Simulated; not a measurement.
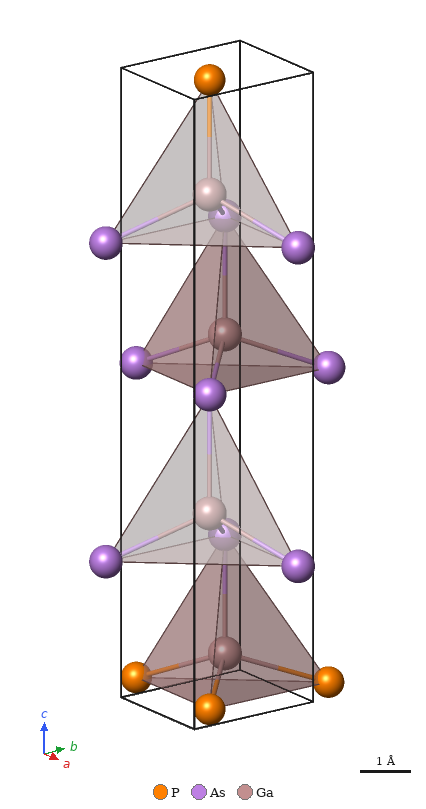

A polyhedral rendering, viewed slightly off an axis. Lines trace the edges of the conventional unit cell. Some atoms of the next cells are drawn as well.

Ga4As3P, space group P3m1 (No. 156), a = 3.957 Å, b = 3.957 Å, c = 13.042 Å, α = 90.00°, β = 90.00°, γ = 120.00°. The structure was taken from a structure type filled with these elements by a generator (whether the compound takes this form wasn't checked). Earlier steps of the study, as a rule a relaxation of our own, may have changed the cell and positions, so they can lie some per cent off the listed ones. It was run through an electronic-structure code as a DFT input.

This one geometry was computed with an electronic-structure code (DFT, plane waves, PAW) at five levels of theory: PBE, PBE with spin-orbit coupling, r2SCAN, PBE0 and HSE06. It was relaxed beforehand with r2SCAN.

Q: Which level gives the highest pressure at this volume, and what does that say about its equilibrium volume?

A: Highest: PBE (2.7 GPa) and PBE with spin-orbit coupling (2.7 GPa), which points to the largest equilibrium volume. Lowest, with the smallest volume: r2SCAN (0.0 GPa) and PBE0 (0.4 GPa). Levels within 0.5 GPa of each other can't be told apart.

Q: How does the band gap change with the level of theory?

A: PBE with spin-orbit coupling: a gap of 0.59 eV, direct; PBE: a gap of 0.70 eV, direct; r2SCAN: a gap of 1.10 eV, direct; HSE06: a gap of 1.47 eV, direct; PBE0: a gap of 2.10 eV, direct.

Q: Collect the results in a table.

A:
| level | cutoff (eV) | k-mesh of the run's cell | gap (eV) | pressure (GPa) |
| --- | --- | --- | --- | --- |
| PBE | 420 | 12×12×2 | 0.70 | 2.7 |
| PBE with spin-orbit coupling | 420 | 12×12×2 | 0.59 | 2.7 |
| r2SCAN | 500 | 12×12×2 | 1.10 | 0.0 |
| PBE0 | 420 | 6×6×2 | 2.10 | 0.4 |
| HSE06 | 420 | 6×6×2 | 1.47 | 0.6 |

Gaps are taken on the k-mesh, the band path or extra points of each run.

Run times: 5 timed runs behind this (inputs of 8 atoms) needed 20 s to 3.4 min of wall time each (median 1.7 min), on 4 threads of Arm Neoverse V2. Of these: PBE band structure, 20 s; r2SCAN single point, 20 s; PBE0 single point, 3.3 min; HSE06 single point, 3.4 min. Launch command: `dft run input.yaml --threads 4 --pin off --max-ram 6451MiB --backend cpu --events-out ev --progress --plain --runs-dir out`. The times give a sense of scale, and aren't a controlled comparison. The hosts were shared, and the program was a development build.
